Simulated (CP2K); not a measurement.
# C5H8O (cyclopentanone): PM6

Aim: the vertical singlet–triplet gap of C5H8O (cyclopentanone) at PM6, from 2 runs. 

The results are computed with CP2K 2026.2.

1 further run of the same task is left out (it didn't finish).

## Step 1: Starting point

C5H8O: 14 atoms, total charge 0, spin state singlet. SMILES: `O=C1CCCC1`. The shape is that of a GFN2-xTB optimisation. This is one conformer, not always the lowest.

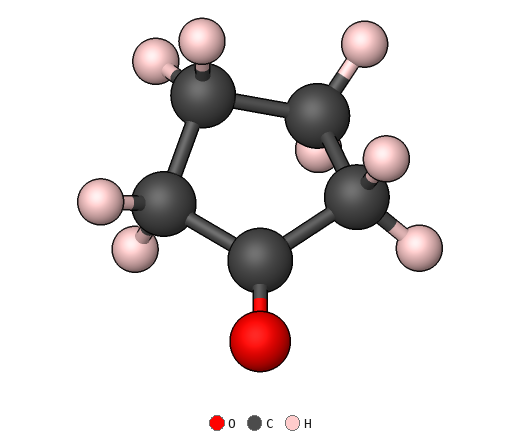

Viewed from a chosen angle; oxygen red, carbon dark grey, hydrogen pink.

## Step 2: The energy at PM6

The input, run.inp:

```
&GLOBAL
  PROJECT_NAME run
  RUN_TYPE ENERGY
  PRINT_LEVEL MEDIUM
&END GLOBAL

&FORCE_EVAL
  METHOD QUICKSTEP
  &DFT
    CHARGE 0
    MULTIPLICITY 1
    &QS
      METHOD PM6
      EPS_DEFAULT 1.0E-10
      &SE
        &COULOMB
          CUTOFF [angstrom] 50
          RC_RANGE [angstrom] 0
        &END COULOMB
        &EXCHANGE
          CUTOFF [angstrom] 50
          RC_RANGE [angstrom] 0
        &END EXCHANGE
      &END SE
    &END QS
    &POISSON
      PERIODIC NONE
      POISSON_SOLVER ANALYTIC
    &END POISSON
    &SCF
      SCF_GUESS ATOMIC
      EPS_SCF 1.0E-06
      MAX_SCF 150
      ADDED_MOS 4
      &DIAGONALIZATION
        ALGORITHM STANDARD
      &END DIAGONALIZATION
      &MIXING
        METHOD DIRECT_P_MIXING
        ALPHA 0.4
      &END MIXING
    &END SCF
    &PRINT
      &MOMENTS
        PERIODIC F
        REFERENCE COM
        MAX_MOMENT 1
      &END MOMENTS
      &MO ON
        ENERGIES T
        OCCUPATION_NUMBERS T
        NDIGITS 6
        &EACH
          QS_SCF 0
        &END EACH
        ADD_LAST NUMERIC
      &END MO
      &HIRSHFELD OFF
      &END HIRSHFELD
    &END PRINT
  &END DFT
  &SUBSYS
    &CELL
      ABC [angstrom] 13.3 14.4 13.8
      PERIODIC NONE
    &END CELL
    &COORD
      UNIT bohr
      O      0.0801433    -4.7054181     1.0632544
      C      0.0380969    -2.4910559     0.5657462
      C      1.2526617    -0.4009054     2.0989188
      C      1.1722538     1.9251396     0.3979007
      C     -1.2149049     1.5339096    -1.1879952
      C     -1.2347093    -1.3029095    -1.7063471
      H      0.0932769    -0.1276888     3.7858017
      H      3.1418020    -0.9297642     2.7196749
      H      1.1239524     3.6847959     1.4634984
      H      2.8303562     1.9576051    -0.8279079
      H     -2.8792056     2.0596503    -0.0898565
      H     -1.2000328     2.6535534    -2.9139199
      H     -0.0919352    -1.7647207    -3.3632590
      H     -3.1117553    -2.0921725    -2.0054907
    &END COORD
    &TOPOLOGY
      &CENTER_COORDINATES
      &END CENTER_COORDINATES
    &END TOPOLOGY
  &END SUBSYS
&END FORCE_EVAL
```

Command:

```
$ OMP_NUM_THREADS=1 cp2k.psmp -i run.inp -o run.out
```

Log:

```text
CP2K| version string:                                       CP2K version 2026.2
[...]
 GLOBAL| Method name                                                        CP2K
[...]
 GLOBAL| Run type                                                         ENERGY
[...]
                             - Atoms:                                         14
[...]
                             - Spherical basis functions:                     32
[...]
 Number of electrons:                                                         34
[...]
     1 P_Mix/Diag. 0.40E+00    0.0     0.73979609       -27.4531380988 -2.75E+01
[...]
    17 DIIS/Diag.  0.17E-06    0.0     0.00000035       -37.2285925809 -1.09E-11
  *** SCF run converged in    17 steps ***
  Core-core repulsion energy [eV]:                           3080.21105587261491
  Core Hamiltonian energy [eV]:                             -1638.81795096286714
  Two-electron integral energy [eV]:                        -4908.86925613700259
  Electronic energy [eV]:                                   -4093.25257903136799
  Total energy [eV]:                                        -1013.04152315875353
  Atomic reference energy [eV]:                              1010.82081145203608
  Heat of formation [kcal/mol]:                               -51.21083259104037
[...]
 SE_DIPOLE| Moment [Debye]          0.06492140      -3.21931335       0.72478150
 SE_DIPOLE| Derivative [a.u.]       0.00000000       0.00000000       0.00000000
 ENERGY| Total FORCE_EVAL ( QS ) energy [hartree]            -37.228592580919837
[...]
```

Run time: 0.24 s. Hardware: 1 thread of Arm Neoverse V2, shared host.

## Step 3: The triplet at the same level

The input, qs.inp:

```
&FORCE_EVAL
   METHOD QUICKSTEP
   &DFT
      MULTIPLICITY 3
      UKS T
      &QS
         METHOD PM6
         EPS_DEFAULT 1.0E-10
         &SE
            &COULOMB
               CUTOFF [angstrom] 50
               RC_RANGE [angstrom] 0
            &END COULOMB
            &EXCHANGE
               CUTOFF [angstrom] 50
               RC_RANGE [angstrom] 0
            &END EXCHANGE
         &END SE
      &END QS
      &POISSON
         PERIODIC NONE
         POISSON_SOLVER ANALYTIC
      &END POISSON
      &SCF
         SCF_GUESS ATOMIC
         EPS_SCF 1.0E-06
         MAX_SCF 40
         &OT
            MINIMIZER CG
            PRECONDITIONER FULL_SINGLE_INVERSE
         &END OT
         &OUTER_SCF
            EPS_SCF 1.0E-06
            MAX_SCF 10
         &END OUTER_SCF
      &END SCF
      &PRINT
         &MOMENTS
            PERIODIC F
            REFERENCE COM
            MAX_MOMENT 1
         &END MOMENTS
         &MO_CUBES
            NLUMO 3
            NHOMO -1
            WRITE_CUBE F
         &END MO_CUBES
         &HIRSHFELD OFF
         &END HIRSHFELD
      &END PRINT
   &END DFT
   &SUBSYS
      &CELL
         ABC 13.3 14.4 13.8
         PERIODIC NONE
      &END CELL
      &COORD
         UNIT bohr
         O      0.0801433    -4.7054181     1.0632544
         C      0.0380969    -2.4910559     0.5657462
         C      1.2526617    -0.4009054     2.0989188
         C      1.1722538     1.9251396     0.3979007
         C     -1.2149049     1.5339096    -1.1879952
         C     -1.2347093    -1.3029095    -1.7063471
         H      0.0932769    -0.1276888     3.7858017
         H      3.1418020    -0.9297642     2.7196749
         H      1.1239524     3.6847959     1.4634984
         H      2.8303562     1.9576051    -0.8279079
         H     -2.8792056     2.0596503    -0.0898565
         H     -1.2000328     2.6535534    -2.9139199
         H     -0.0919352    -1.7647207    -3.3632590
         H     -3.1117553    -2.0921725    -2.0054907
      &END COORD
      &TOPOLOGY
         &CENTER_COORDINATES
         &END CENTER_COORDINATES
      &END TOPOLOGY
   &END SUBSYS
&END FORCE_EVAL

&GLOBAL
   PROJECT qs
   RUN_TYPE ENERGY
   PRINT_LEVEL MEDIUM
&END GLOBAL
```

Command:

```
$ OMP_NUM_THREADS=1 cp2k.psmp -i qs.inp > qs.out 2>&1
```

Log:

```text
CP2K| version string:                                       CP2K version 2026.2
[...]
 GLOBAL| Method name                                                        CP2K
[...]
 GLOBAL| Run type                                                         ENERGY
[...]
                             - Atoms:                                         14
[...]
                             - Spherical basis functions:                     32
[...]
 Number of electrons:                                                         18
[...]
     1 OT CG       0.80E-01    0.0     0.12520940       -28.8294737022 -2.88E+01
[...]
    18 OT CG       0.58E+00    0.0     0.00000093       -37.1346384523 -7.07E-10
  *** SCF run converged in    18 steps ***
  Core-core repulsion energy [eV]:                           3080.21105587261491
  Core Hamiltonian energy [eV]:                             -1619.65916603024425
  Two-electron integral energy [eV]:                        -4942.07358228480098
  Electronic energy [eV]:                                   -4090.69595717264428
  Total energy [eV]:                                        -1010.48490130002995
  Atomic reference energy [eV]:                              1010.82081145203608
  Heat of formation [kcal/mol]:                                 7.74627274129461
[...]
 SE_DIPOLE| Moment [Debye]          0.03612845      -2.03818688       0.46034669
 SE_DIPOLE| Derivative [a.u.]       0.00000000       0.00000000       0.00000000
 *** WARNING in qs_scf_post_se.F:140 :: Printing of MO cube files not ***
 *** implemented for Semi-Empirical method.                           ***
 ENERGY| Total FORCE_EVAL ( QS ) energy [hartree]            -37.134638452302170
[...]
```

Run time: 1.1 s. Hardware: 1 thread of Arm Neoverse V2, shared host.

## Step 4: Results

Level: PM6.

| quantity | value |
| --- | --- |
| singlet: total energy | -37.22859 Eh |
| singlet: dipole moment | 3.30 D |
| singlet: HOMO energy | -10.08 eV |
| singlet: LUMO energy | 0.72 eV |
| singlet: HOMO–LUMO gap | 10.81 eV |
| singlet: heat of formation | -51.2 kcal/mol |
| triplet: total energy | -37.13464 Eh |
| triplet: dipole moment | 2.09 D |
| triplet: heat of formation | 7.7 kcal/mol |
| vertical energy of the triplet above the singlet | 2.557 eV |

What this shows: At this shape the triplet lies 2.56 eV (247 kJ/mol) above the singlet.
